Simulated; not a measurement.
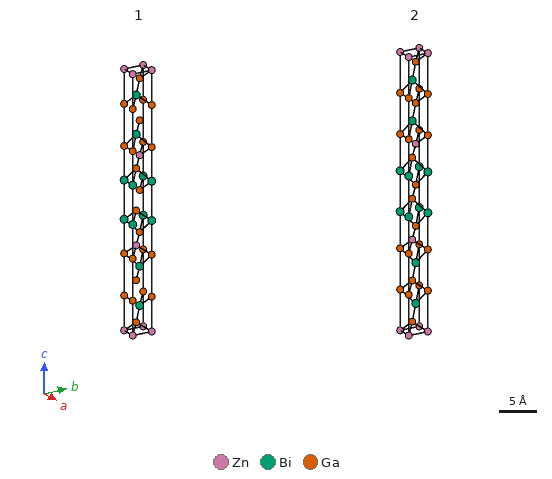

Two geometries of crystalline ZnGa$_{4}$Bi$_{2}$ (a generated structure, set up in R-3m), drawn at one scale. One is the start of a relaxation, the other its converged end. The picture is a ball-and-stick view of the conventional cell (3 times the calculation's cell), seen slightly off an axis. Lengths and directions refer to the drawn axes.

Computed with an electronic-structure code, DFT, PAW plane waves, PBE. (plane-wave cutoff 420 eV; k-point mesh 5 × 5 × 5; occupations fermi dirac; smearing width 0.1 eV; no spin polarisation; cell and atoms relaxed; at most 40 steps)

**Which one is relaxed?**

Structure 2 is the relaxed one. After 10 accepted moves (12 points after the start) the energy has fallen by 199 meV per atom. The largest force component goes from 2.3 to 0.0017 eV/Å. Pressure: 9.38 GPa at the start and 0.01 GPa at the end. The line search rejected the trial step at point 6 of the run. The SCF was repeated once at an unchanged geometry on a basis and grid sized afresh for the cell, which shifted the energy by 0.4 meV per atom at most. The largest moves relative to the cell, 0.52 Å, are those of Ga atoms. Largest moves by element: Ga 0.52 Å, Bi 0.07 Å. Zn stays in place. The drawn cell changes as follows: a = b 3.834 → 3.851 Å (+0.4 %), c 36.198 → 38.557 Å (+6.5 %); the volume changes by +7.5 %. Among the contacts that change: Ga–Ga 3.277 → 2.697 Å, Bi–Ga 2.680 → 3.033 Å, Bi–Ga 2.921 → 3.067 Å, Ga–Zn 2.624 → 2.675 Å. New bonds form: Ga–Ga (3.28 → 2.70 Å). Bond angles that change, for instance: Bi–Ga–Bi 91.3° → 78.8°, Ga–Bi–Ga 91.3° → 78.8°, Ga–Bi–Ga 93.1° → 101.7°. The space group stays R-3m (No. 166).

The run behind this (7 atoms in its input) needed 3 min on one thread (processor not recorded). Launch command: `dft run input.yaml --threads 1 --pin off --max-ram 2560MiB --backend cpu --events-out ev --progress --plain --runs-dir out`. The program was a development build.
